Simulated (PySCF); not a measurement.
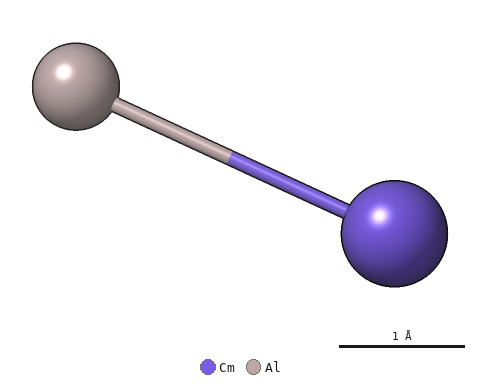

A diatomic species, drawn at its PBE/ANO-RCC-VDZP (UKS) bond length. Charge 0, multiplicity 10. Singly occupied orbitals: π↑↑↑↑ δ↑↑ φ↑↑ σ↑. Program: PySCF 2.14.0; spin-free X2C-1e, Gaussian nucleus.

Give the equilibrium distance, the harmonic wavenumber and the dissociation energy to ground-configuration atoms with HF/ANO-RCC-VDZP (ROHF); LC-wPBE/ANO-RCC-VDZP (UKS); PBE/ANO-RCC-VDZP (UKS).

The species is AlCm.

```json
{"level": "HF/ANO-RCC-VDZP (ROHF)", "r_e (Å)": "2.907", "ω_e (cm⁻¹)": "248", "D_e (eV)": "0.45"}
{"level": "LC-wPBE/ANO-RCC-VDZP (UKS)", "r_e (Å)": "2.817", "ω_e (cm⁻¹)": "273", "D_e (eV)": "1.29"}
{"level": "PBE/ANO-RCC-VDZP (UKS)", "r_e (Å)": "2.866", "ω_e (cm⁻¹)": "239", "D_e (eV)": "1.91"}
```
